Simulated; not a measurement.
# C₂H₉NOSi₂ (SMILES C[SiH]1[SiH2]C1(N)O): what the fields show

Input

```
crystal:
  periodic: [false, false, false]
  atoms:
    - { symbol: C, position_ang: [-0.0344, -2.2282, -0.2819] }
    - { symbol: Si, position_ang: [0.022, -0.7746, 0.8473] }
    - { symbol: Si, position_ang: [-1.96922, 0.27015, 0.98903] }
    - { symbol: C, position_ang: [-1.13368, -0.60216, 2.26842] }
    - { symbol: "N", position_ang: [-1.70796, -1.88741, 2.83068] }
    - { symbol: O, position_ang: [-0.60703, 0.151, 3.41407] }
    - { symbol: H, position_ang: [-0.0509, -1.8756, -1.3411] }
    - { symbol: H, position_ang: [0.7915, -2.8603, -0.1637] }
    - { symbol: H, position_ang: [-0.9985, -2.7383, -0.0908] }
    - { symbol: H, position_ang: [1.21125, 0.15549, 0.75574] }
    - { symbol: H, position_ang: [-1.98162, 1.78243, 1.1686] }
    - { symbol: H, position_ang: [-3.18429, -0.40149, 0.47425] }
    - { symbol: H, position_ang: [-2.20085, -2.43327, 2.17672] }
    - { symbol: H, position_ang: [-2.38747, -1.62662, 3.56081] }
    - { symbol: H, position_ang: [-0.10084, -0.42595, 4.01707] }
basis:
  gaussian: { orbitals: "6-31G" }
hamiltonian:
  xc: revpbe
  dispersion: d4
relax:
  f_tol: 0.015
  max_steps: 40
output:
  orbitals: {}
```

Command:

```sh
dft run input.yaml --threads 1 --pin off --max-ram 2048MiB --backend cpu --events-out ev --progress --plain --runs-dir out
```

The fields are those of the relaxed geometry.

Level of theory: RKS revPBE-D4/6-31G.

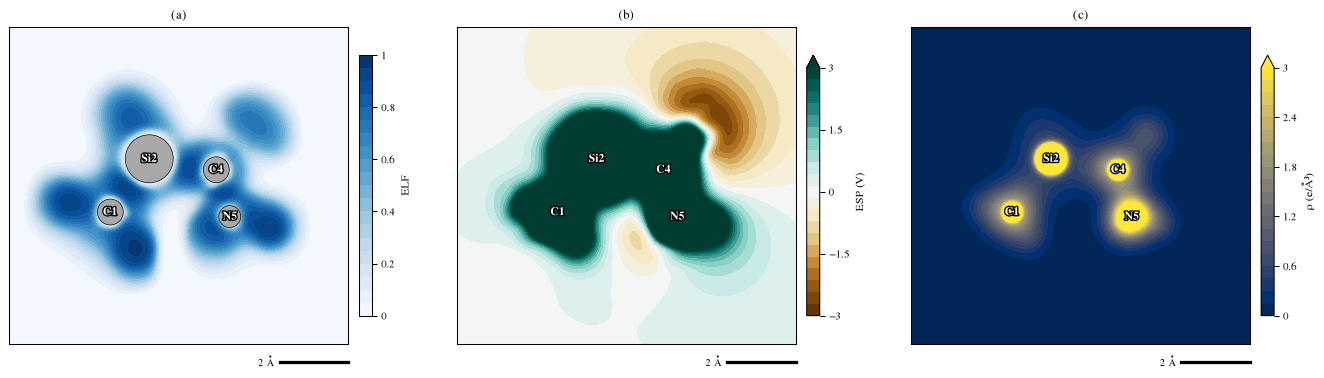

Figure 1. (a) electron localisation function; (b) electrostatic potential; (c) total electron density on the plane of atoms C1, Si2 and C4. Grey discs cover the atomic cores in the ELF map.

### What do the fields say about this system?

The plane passes through C, Si and N nuclei. C–N (1.42 Å): the density is about 1.9 e/Å³ at the midpoint; the ELF peaks at about 0.90 between the atoms: a covalent bond. C–Si (1.92 Å): ρ is about 0.77 e/Å³ halfway; the ELF peaks at about 0.95 between the atoms; localised, covalent bonding. C–Si (1.98 Å): the density is about 0.71 e/Å³ at the midpoint; the ELF peaks at about 0.90 between the atoms, as expected for localised, covalent bonding. In this plane, outside the dense part of the molecule, the potential is most negative (−2.7 V) near O6, which lies off the plane.

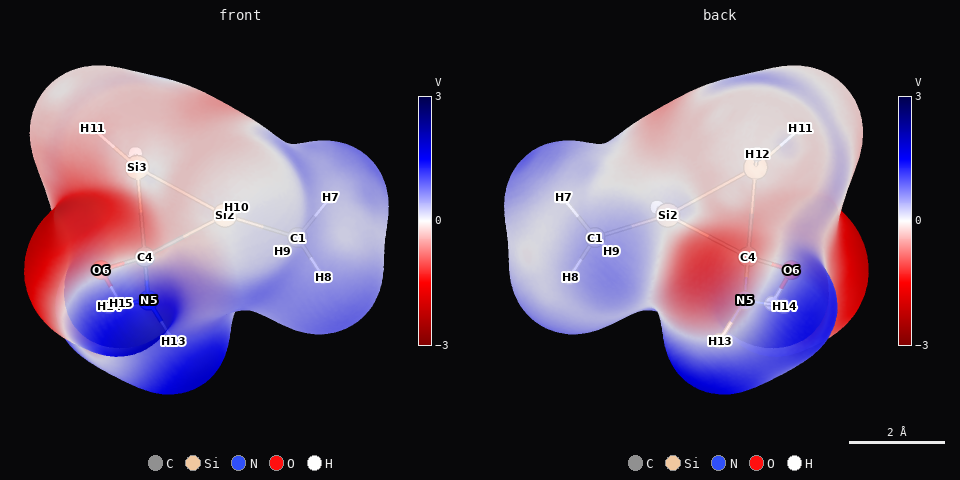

Figure 2. The molecular electrostatic potential painted on the density surface at 0.002 e/bohr³, seen from the front and from behind; the colour scale runs from red (negative) to blue (positive).

### Which sites attract a positive test charge, and which a negative one?

A positive charge is drawn to the negative regions and a negative charge to the positive ones. The most negative region (about −2.1 V) lies over O6, the most positive (about +1.9 V) over H15. O6 is a likely acceptor of a hydrogen bond.

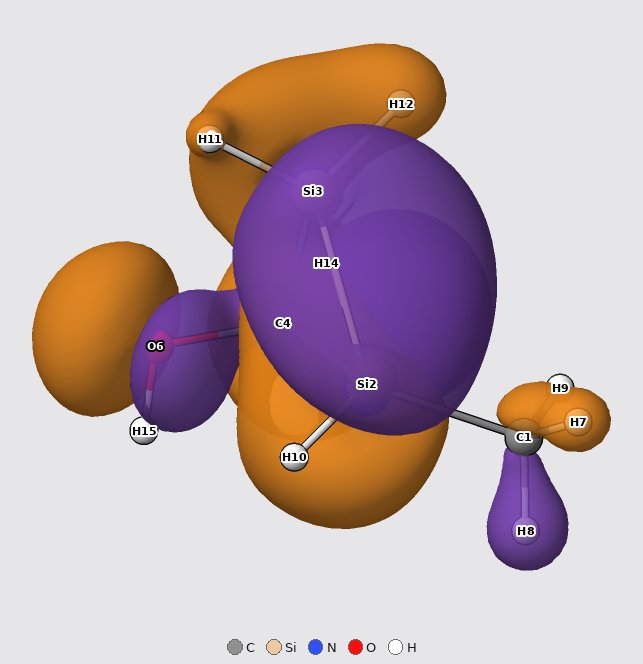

Figure 3. One frontier orbital at ±0.06 Å⁻³ᐟ² (orange and purple are the two phases), seen at an oblique angle.

### Which orbital is it: HOMO or LUMO?

The HOMO, at −5.06 eV. By Hirshfeld shares it lies mainly on N5 (about 25 %), Si2 (about 20 %), O6 (about 15 %), Si3 (about 15 %) and C4 (about 10 %).

Timing: the revPBE-D4/6-31G relaxation behind this (15 atoms in its input) needed 66 s (wall time) on one thread of Intel Xeon 6975P-C (Granite Rapids), with a peak memory of 0.16 GiB. The host was shared, so the time is rough. The program was a development build.
